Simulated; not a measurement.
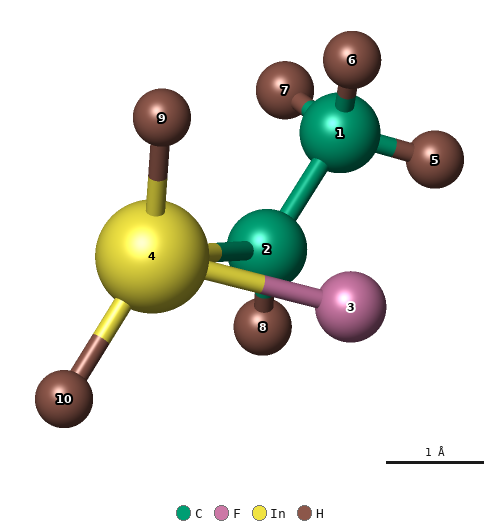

The structure as given in the input (ball-and-stick view, seen at a tilt; atoms are numbered from 1 in the order of the input). Sticks mark near contacts.

## C$_{2}$H$_{6}$FIn (charge +1): single-point calculation

System: C$_{2}$H$_{6}$FIn, charge +1, multiplicity 2.
Method: HF/3-21G, UHF.

The geometry was optimised with HF/3-21G.

## Input file
```yaml
basis:
  gaussian: {orbitals: 3-21G.json}
crystal:
  periodic: [false, false, false]
  atoms:
    - {symbol: C, position_ang: [-0.129949, 1.343465, -0.614988]}
    - {symbol: C, position_ang: [0.588332, 0.072227, -0.221499]}
    - {symbol: F, position_ang: [0.640352, 0.070450, 1.331270]}
    - {symbol: In, position_ang: [-0.363022, -1.752319, 0.535992]}
    - {symbol: H, position_ang: [0.393115, 2.223658, -0.255577]}
    - {symbol: H, position_ang: [-1.142549, 1.364900, -0.233166]}
    - {symbol: H, position_ang: [-0.176985, 1.389774, -1.697910]}
    - {symbol: H, position_ang: [1.626579, 0.083697, -0.508290]}
    - {symbol: H, position_ang: [-2.095143, -1.630850, 0.858601]}
    - {symbol: H, position_ang: [0.659170, -3.165000, 0.805468]}
total_charge: 1
magnetization: {spin_polarized: true, initial_magnetization: 1}
hamiltonian: {xc: hf}
```

Hardware: 1 thread of Arm Neoverse V2, 112 GiB of memory available, shared host.

Run as:
```bash
dft run run.yaml --threads 1 --pin off --max-ram 3480MiB --events-out events.jsonl --progress --plain --runs-dir runs
```

## Output
```
Functional definition: HF
  name "HF"
  exchange = exact_x
  correlation = 0
866 factors; integrals over basis functions are off by at most 1.1e-3 eV
mean field evaluation 1: about -160334.0554 eV, gradient 3.4e1 eV
mean field evaluation 2: about -160334.1996 eV, gradient 3.4e1 eV
mean field evaluation 4: about -160339.5967 eV, gradient 3.3e0 eV
mean field evaluation 8: about -160339.7833 eV, gradient 7.9e-1 eV
mean field evaluation 16: about -160339.8022 eV, gradient 4.9e-4 eV
mean field evaluation 32: about -160341.0158 eV, gradient 1.6e-2 eV
mean field evaluation 64: about -160340.9959 eV, gradient 4.6e-1 eV
mean field -160341.01575610 eV, -5892.4236459929 hartree, gradient 3.0e-6 eV, S^2 0.761074; 1 other end points of the search recorded, 0 dependent functions left out
reference -160341.01575610 eV, -5892.4236459929 hartree; 38, 37 occupied and 34, 35 virtual orbitals, 866 factors
Total energy: -160341.01575610 eV, -5892.4236459929 hartree
```

## Summary

| quantity | value |
| --- | --- |
| outcome | converged |
| total energy | −5892.423646 hartree |
| basis functions | 72 |
| ⟨S²⟩ | 0.761 |
| SCF solution under orbital rotations | stable |
| wall time | 6 s |
| peak memory | 0.23 GiB |
